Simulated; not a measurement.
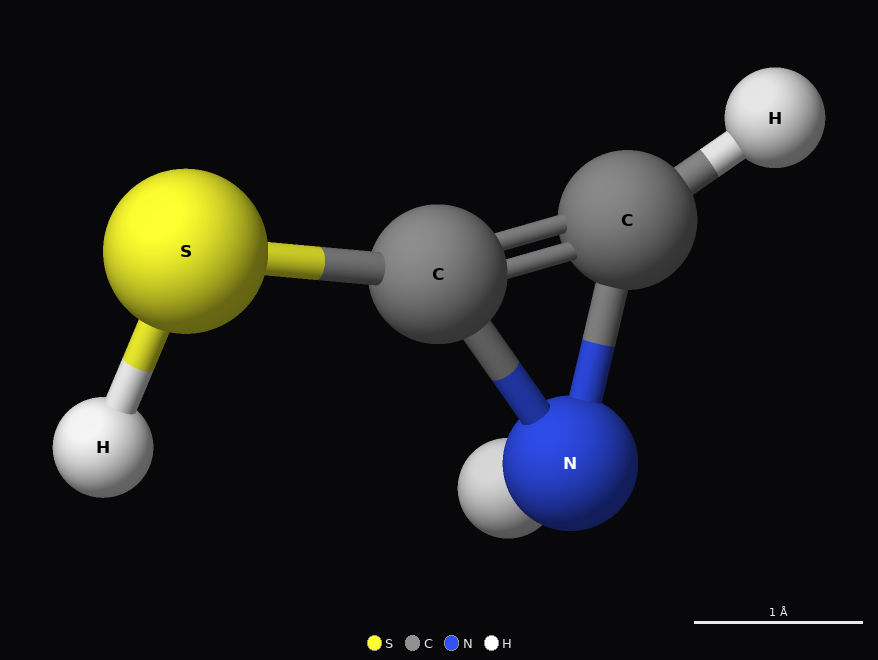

The structure as it stands in the input.

Input:

```yaml
crystal:
  periodic: [false, false, false]
  atoms:
    - {symbol: S, position_ang: [-0.784692, 1.789502, -0.181588]}
    - {symbol: C, position_ang: [-0.047936, 0.265111, -0.048341]}
    - {symbol: C, position_ang: [0.852294, -0.625042, 0.120047]}
    - {symbol: N, position_ang: [-0.520903, -1.164005, -0.131184]}
    - {symbol: H, position_ang: [-1.899620, 1.354458, -0.794880]}
    - {symbol: H, position_ang: [1.786092, -0.998262, 0.499331]}
    - {symbol: H, position_ang: [-0.574843, -1.401666, -1.126424]}
basis:
  gaussian: {orbitals: def2-TZVP}
hamiltonian: {xc: pbe0, dispersion: d4}
relax: {f_tol: 0.005, max_steps: 200, constraints: [{sites: [4, 0, 1, 2]}]}
```

Output (its end):

```
mean field -14438.14053020 eV, -530.5918779616 hartree, gradient 2.2e-5 eV, S^2 0.000000; 1 other end points of the search recorded, 0 dependent functions left out
the calculation of the forces begins
reference -14438.14055397 eV, -530.5918788354 hartree; 19, 19 occupied and 129, 129 virtual orbitals, 918 factors
Total energy: -14438.25431680 eV, -530.5960595421 hartree
Atom 0 at    -0.784692     1.789502    -0.181588 Å, force     0.181421     0.169280     0.096396 eV/Å
Atom 1 at    -0.047936     0.265111    -0.048341 Å, force    -0.449592    -0.231395    -0.334169 eV/Å
Atom 2 at     0.852294    -0.625042     0.120047 Å, force     0.218938     0.136219     0.176671 eV/Å
Atom 3 at    -0.556225    -1.140066     0.029621 Å, force     0.000052    -0.000687    -0.000624 eV/Å
Atom 4 at    -1.899620     1.354458    -0.794880 Å, force     0.050056    -0.074545     0.061049 eV/Å
Atom 5 at     1.805001    -0.987714     0.456054 Å, force    -0.000318     0.000768     0.000321 eV/Å
Atom 6 at    -0.701506    -1.458836    -0.933457 Å, force    -0.000557     0.000360     0.000355 eV/Å
Dipole moment:     0.070183     0.120579    -0.291347 e Å
```

Run time: the run behind this (7 atoms in its input) took 20 s of wall time on 2 threads (processor not recorded). The program was a development build.
